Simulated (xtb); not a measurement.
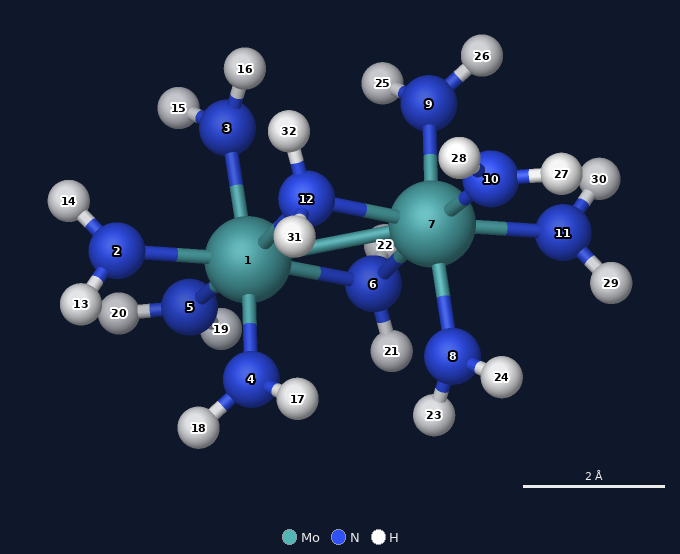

Figure 1. The input geometry (ball-and-stick view, seen at a tilt; atoms are numbered from 1 in the order of the input). Sticks mark near contacts. Bond lengths as drawn: H–N 1.02 Å, Mo–Mo 2.76 Å and Mo–N 1.95 to 2.20 Å.

Single-point calculation, with input and output: Mo2N10H20

- system: Mo2N10H20 (Mo2(NH2)10), multiplicity 3
- method: GFN1-xTB (xtb 6.7.1)

The geometry comes from this level: GFN2-xTB.

## The input (start.xyz)
```
32
Mo2(NH2)10
Mo    -1.16181    -0.12040     0.73709
N     -2.34364     0.99332     1.94143
N     -2.24749     0.63819    -0.71962
N     -0.12499    -0.39353     2.36251
N     -2.43017    -1.60473     1.00969
N     -0.14635    -1.61112    -0.40807
Mo     1.16238     0.12097    -0.73895
N      2.23645    -0.65771     0.71553
N      0.13235     0.41759    -2.36434
N      2.44741     1.59559    -0.98469
N      2.34015    -0.99030    -1.94835
N      0.13700     1.61631     0.39190
H     -2.30733     1.00639     2.95676
H     -3.24472     1.37971     1.67616
H     -3.23635     0.43378    -0.84095
H     -2.06402     1.47082    -1.27391
H      0.85005    -0.14531     2.51475
H     -0.51226    -0.60624     3.27928
H     -2.38563    -2.55864     0.65620
H     -3.28800    -1.53146     1.55079
H      0.25785    -2.40709     0.07687
H     -0.59316    -1.97912    -1.24331
H      2.03680    -1.48632     1.27015
H      3.22820    -0.47037     0.83975
H     -0.84471     0.18194    -2.52192
H      0.52540     0.63087    -3.27825
H      3.31465     1.51588    -1.51026
H      2.41026     2.54599    -0.62003
H      3.23533    -1.39027    -1.68121
H      2.30902    -0.99625    -2.96367
H      0.57687     1.99834     1.22444
H     -0.26952     2.40318    -0.10579
```

## File input.inp
```
$scc
   broydamp=0.02
$end
```

Command:
```bash
xtb start.xyz --sp -u 2 --gfn 1 -I input.inp | tee start.out
```

## What the program printed
```
* xtb version 6.7.1
   ID    Z sym.   atoms
    1   42 Mo     1, 7
    2    7 N      2-6, 8-12
    3    1 H      13-32

           -------------------------------------------------
          |                Calculation Setup                |
           -------------------------------------------------

          program call               : xtb start.xyz --sp -u 2 --gfn 1 -I input.inp
          coordinate file            : start.xyz
          omp threads                :                     1

           -------------------------------------------------
          |                 G F N 1 - x T B                 |
           -------------------------------------------------

      * Hamiltonian:
        H0-scaling (s, p, d)           1.850000    2.250000    2.000000
        zeta-weighting                 0.000000
      * Dispersion:
        s8                             2.400000
        a1                             0.630000
        a2                             5.000000
        s9                             0.000000
      * Repulsion:
        kExp                           1.500000
        rExp                           1.000000
      * Coulomb:
        alpha                          2.000000
        third order                    atomic
        anisotropic                    false
      * Halogen bond correction:
        rad-scale                      1.300000
        damping                        0.440000

          ...................................................
          :                      SETUP                      :
          :.................................................:
          :  # basis functions                 100          :
          :  # atomic orbitals                  98          :
          :  # shells                           66          :
          :  # electrons                        82          :
          :  # halogen bonds                     0          :
          :  max. iterations                   250          :
          :  Hamiltonian                  GFN1-xTB          :
          :  restarted?                      false          :
          :  GBSA solvation                  false          :
          :  PC potential                    false          :
          :  electronic temp.          300.0000000     K    :
          :  accuracy                    1.0000000          :
          :  -> integral cutoff          0.2500000E+02      :
          :  -> integral neglect         0.1000000E-07      :
          :  -> SCF convergence          0.1000000E-05 Eh   :
          :  -> wf. convergence          0.2000000E-04 e    :
          :  Broyden damping             0.0200000          :
          :  net charge                          0          :
          :  unpaired electrons                  2          :
          ...................................................

 iter      E             dE          RMSdq      gap      omega  full diag
   1    -47.3860224 -0.473860E+02  0.678E+00    1.30       0.0  T
   2    -47.3917570 -0.573467E-02  0.664E+00    1.30       1.0  T
   3    -47.2562096  0.135547E+00  0.290E+00    0.74       1.0  T
   4    -46.9295547  0.326655E+00  0.445E+00    0.29       1.0  T
   5    -47.4330647 -0.503510E+00  0.811E-01    1.29       1.0  T
   6    -47.4220864  0.109783E-01  0.116E+00    1.30       1.0  T
   7    -47.4318037 -0.971737E-02  0.703E-01    1.30       1.0  T
   8    -47.4393538 -0.755006E-02  0.105E-01    1.29       1.0  T
   9    -47.4393902 -0.364356E-04  0.101E-01    1.28       1.0  T
  10    -47.4396334 -0.243198E-03  0.393E-02    1.26       1.0  T
  11    -47.4396213  0.121659E-04  0.465E-02    1.26       1.0  T
  12    -47.4396382 -0.169634E-04  0.221E-02    1.26       1.0  T
  13    -47.4396427 -0.445451E-05  0.110E-02    1.26       1.6  T
  14    -47.4396439 -0.118818E-05  0.322E-03    1.26       5.5  T
  15    -47.4396439 -0.422278E-07  0.265E-03    1.26       6.7  T
  16    -47.4396440 -0.694061E-07  0.876E-04    1.26      20.2  T
  17    -47.4396440  0.333617E-08  0.981E-04    1.26      18.0  T
  18    -47.4396440 -0.257339E-08  0.832E-04    1.26      21.2  T
  19    -47.4396440 -0.688718E-08  0.226E-04    1.26      78.1  T
  20    -47.4396440  0.435918E-10  0.232E-04    1.26      76.2  T
  21    -47.4396440 -0.842327E-09  0.142E-05    1.26    1246.6  T
  22    -47.4396440 -0.845546E-12  0.130E-05    1.26    1359.8  T

   *** convergence criteria satisfied after 22 iterations ***

         #    Occupation            Energy/Eh            Energy/eV
      -------------------------------------------------------------
         1        2.0000           -0.7394701             -20.1220
       ...           ...                  ...                  ...
        36        2.0000           -0.3783012             -10.2941
        37        2.0000           -0.3738655             -10.1734
        38        2.0000           -0.3632623              -9.8849
        39        2.0000           -0.3624405              -9.8625
        40        2.0000           -0.3587940              -9.7633
        41        1.0000           -0.3076697              -8.3721
        42        1.0000           -0.3065909              -8.3428 (HOMO)
        43                         -0.2602158              -7.0808 (LUMO)
        44                         -0.2523239              -6.8661
        45                         -0.2487646              -6.7692
        46                         -0.2243643              -6.1053
        47                         -0.1005666              -2.7366
       ...                                ...                  ...
        98                          5.7321427             155.9795
      -------------------------------------------------------------
                  HL-Gap            0.0463751 Eh            1.2619 eV
             Fermi-level           -0.3083097 Eh           -8.3895 eV

 transition dipole moment (au) for excitation:          41          42
     X       Y       Z
   0.0436  -0.1711   0.2672  total (au/Debye):    0.320   0.814
 dE (eV)             :    0.029
 oscillator strength :  0.10435E-03

 SCC (total)                   0 d,  0 h,  0 min,  0.249 sec
 SCC setup                      ...        0 min,  0.001 sec (  0.231%)
 Dispersion                     ...        0 min,  0.003 sec (  1.108%)
 classical contributions        ...        0 min,  0.000 sec (  0.070%)
 integral evaluation            ...        0 min,  0.048 sec ( 19.207%)
 iterations                     ...        0 min,  0.090 sec ( 35.950%)
 molecular gradient             ...        0 min,  0.070 sec ( 28.200%)
 printout                       ...        0 min,  0.038 sec ( 15.215%)

         :::::::::::::::::::::::::::::::::::::::::::::::::::::
         ::                     SUMMARY                     ::
         :::::::::::::::::::::::::::::::::::::::::::::::::::::
         :: total energy             -47.050618582044 Eh    ::
         :: gradient norm              0.036024089726 Eh/a0 ::
         :: HOMO-LUMO gap              1.261930170319 eV    ::
         ::.................................................::
         :: SCC energy               -47.439643985352 Eh    ::
         :: -> electrostatic           0.366364000706 Eh    ::
         :: repulsion energy           0.410720790461 Eh    ::
         :: dispersion energy         -0.021695387153 Eh    ::
         :: halogen bond corr.         0.000000000000 Eh    ::
         :: add. restraining           0.000000000000 Eh    ::
         :: total charge               0.000000000007 e     ::
         :::::::::::::::::::::::::::::::::::::::::::::::::::::

           -------------------------------------------------
          |                Property Printout                |
           -------------------------------------------------

    * Orbital Energies and Occupations

         #    Occupation            Energy/Eh            Energy/eV
      -------------------------------------------------------------
         1        2.0000           -0.7394701             -20.1220
       ...           ...                  ...                  ...
        30        2.0000           -0.4228118             -11.5053
        31        2.0000           -0.4049811             -11.0201
        32        2.0000           -0.3997709             -10.8783
        33        2.0000           -0.3977951             -10.8246
        34        2.0000           -0.3924665             -10.6796
        35        2.0000           -0.3802657             -10.3476
        36        2.0000           -0.3783012             -10.2941
        37        2.0000           -0.3738655             -10.1734
        38        2.0000           -0.3632623              -9.8849
        39        2.0000           -0.3624405              -9.8625
        40        2.0000           -0.3587940              -9.7633
        41        1.0000           -0.3076697              -8.3721
        42        1.0000           -0.3065909              -8.3428 (HOMO)
        43                         -0.2602158              -7.0808 (LUMO)
        44                         -0.2523239              -6.8661
        45                         -0.2487646              -6.7692
        46                         -0.2243643              -6.1053
        47                         -0.1005666              -2.7366
        48                         -0.0970541              -2.6410
        49                         -0.0925401              -2.5181
        50                         -0.0915728              -2.4918
        51                         -0.0863877              -2.3507
        52                         -0.0858037              -2.3348
        53                         -0.0770664              -2.0971
       ...                                ...                  ...
        98                          5.7321427             155.9795
      -------------------------------------------------------------
                  HL-Gap            0.0463751 Eh            1.2619 eV
             Fermi-level           -0.3083097 Eh           -8.3895 eV

  Mulliken/CM5 charges         n(s)   n(p)   n(d)
     1Mo    1.14505  2.05816   0.588  0.859  3.408
     2N    -0.63607 -1.16235   1.484  4.152  0.000
     3N    -0.65066 -1.20771   1.490  4.161  0.000
     4N    -0.65249 -1.21550   1.490  4.163  0.000
     5N    -0.61814 -1.16208   1.490  4.128  0.000
     6N    -0.63774 -1.22645   1.492  4.146  0.000
     7Mo    1.14481  2.05824   0.588  0.859  3.408
     8N    -0.65046 -1.20776   1.490  4.161  0.000
     9N    -0.65318 -1.21635   1.489  4.164  0.000
    10N    -0.61813 -1.16176   1.490  4.128  0.000
    11N    -0.63595 -1.16237   1.484  4.152  0.000
    12N    -0.63771 -1.22636   1.492  4.146  0.000
    13H     0.19579  0.38151   0.804  0.000  0.000
    14H     0.19587  0.38168   0.804  0.000  0.000
    15H     0.20298  0.38796   0.797  0.000  0.000
    16H     0.20331  0.39095   0.797  0.000  0.000
    17H     0.20835  0.39939   0.792  0.000  0.000
    18H     0.20454  0.38920   0.795  0.000  0.000
    19H     0.19919  0.38368   0.801  0.000  0.000
    20H     0.20230  0.38733   0.798  0.000  0.000
    21H     0.21898  0.40732   0.781  0.000  0.000
    22H     0.21908  0.40722   0.781  0.000  0.000
    23H     0.20338  0.39116   0.797  0.000  0.000
    24H     0.20295  0.38802   0.797  0.000  0.000
    25H     0.20829  0.39940   0.792  0.000  0.000
    26H     0.20454  0.38929   0.795  0.000  0.000
    27H     0.20222  0.38711   0.798  0.000  0.000
    28H     0.19911  0.38343   0.801  0.000  0.000
    29H     0.19576  0.38133   0.804  0.000  0.000
    30H     0.19598  0.38177   0.804  0.000  0.000
    31H     0.21893  0.40708   0.781  0.000  0.000
    32H     0.21911  0.40747   0.781  0.000  0.000

Wiberg/Mayer (AO) data.
largest (>0.10) Wiberg bond orders for each atom

 ---------------------------------------------------------------------------
     #   Z sym  total        # sym  WBO       # sym  WBO       # sym  WBO
 ---------------------------------------------------------------------------
     1  42 Mo   6.458 --     5 N    1.088     4 N    1.014     3 N    0.982
                             2 N    0.969     7 Mo   0.820     6 N    0.589
                            12 N    0.505
     2   7 N    3.002 --     1 Mo   0.969    13 H    0.921    14 H    0.920
     3   7 N    3.063 --     1 Mo   0.982    15 H    0.918    16 H    0.918
                             4 N    0.106
     4   7 N    3.066 --     1 Mo   1.014    18 H    0.915    17 H    0.905
                             3 N    0.106
     5   7 N    3.093 --     1 Mo   1.088    20 H    0.916    19 H    0.915
     6   7 N    3.107 --    22 H    0.905    21 H    0.905     1 Mo   0.589
                             7 Mo   0.504
     7  42 Mo   6.457 --    10 N    1.087     9 N    1.013     8 N    0.982
                            11 N    0.970     1 Mo   0.820    12 N    0.589
                             6 N    0.504
     8   7 N    3.064 --     7 Mo   0.982    24 H    0.918    23 H    0.918
                             9 N    0.106
     9   7 N    3.065 --     7 Mo   1.013    26 H    0.915    25 H    0.905
                             8 N    0.106
    10   7 N    3.093 --     7 Mo   1.087    27 H    0.916    28 H    0.915
    11   7 N    3.002 --     7 Mo   0.970    30 H    0.920    29 H    0.920
    12   7 N    3.107 --    31 H    0.906    32 H    0.905     7 Mo   0.589
                             1 Mo   0.505
    13   1 H    0.964 --     2 N    0.921
    14   1 H    0.966 --     2 N    0.920
    15   1 H    0.963 --     3 N    0.918
    16   1 H    0.959 --     3 N    0.918
    17   1 H    0.960 --     4 N    0.905
    18   1 H    0.960 --     4 N    0.915
    19   1 H    0.966 --     5 N    0.915
    20   1 H    0.966 --     5 N    0.916
    21   1 H    0.953 --     6 N    0.905
    22   1 H    0.954 --     6 N    0.905
    23   1 H    0.959 --     8 N    0.918
    24   1 H    0.963 --     8 N    0.918
    25   1 H    0.960 --     9 N    0.905
    26   1 H    0.960 --     9 N    0.915
    27   1 H    0.966 --    10 N    0.916
    28   1 H    0.966 --    10 N    0.915
    29   1 H    0.966 --    11 N    0.920
    30   1 H    0.964 --    11 N    0.920
    31   1 H    0.954 --    12 N    0.906
    32   1 H    0.953 --    12 N    0.905
 ---------------------------------------------------------------------------

Topologies differ in total number of bonds
Writing topology from bond orders to xtbtopo.mol

 dipole moment from electron density (au)
     X       Y       Z
  -0.0028  -0.0121   0.0092  total (Debye):    0.039

           -------------------------------------------------
          | TOTAL ENERGY              -47.050618582044 Eh   |
          | GRADIENT NORM               0.036024089726 Eh/α |
          | HOMO-LUMO GAP               1.261930170319 eV   |
           -------------------------------------------------

------------------------------------------------------------------------
------------------------------------------------------------------------
 total:
 *  cpu-time:     0 d,  0 h,  0 min,  0.261 sec
 * ratio c/w:     0.885 speedup
 SCF:
 *  cpu-time:     0 d,  0 h,  0 min,  0.219 sec
 * ratio c/w:     0.877 speedup
```

## Standard error
```
normal termination of xtb
```

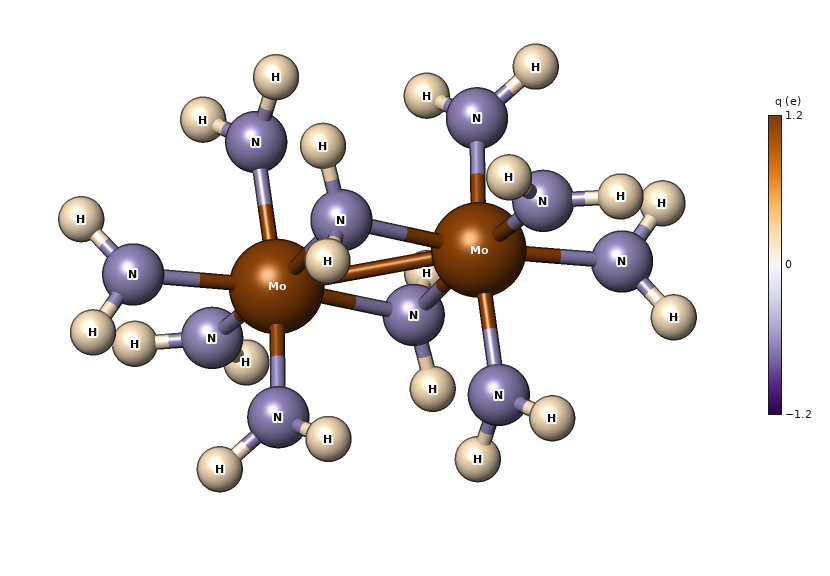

Figure 2. Mulliken charges, as the colour of each atom (ball-and-stick view, seen at a tilt). By element: Mo +1.14 to +1.15, N −0.65 to −0.62 and H +0.20 to +0.22 e.

## Results in brief

- outcome: converged
- electrons treated: 82
- total energy: −47.050619 hartree
- dispersion energy: −0.021695 hartree
- basis functions: 100
- dipole moment: 0.04 D
- hardware: 1 thread of Intel Xeon @ 2.50GHz (Skylake/Cascade Lake), 189 GiB of memory available, shared host
- peak memory: 0.071 GiB

## Notes

Settings noted for this run: method = gfn1-xtb; task = energy; x = {"broyden_damping": 0.02}. Also noted for this run: no spin polarisation: high-spin states lie too high.
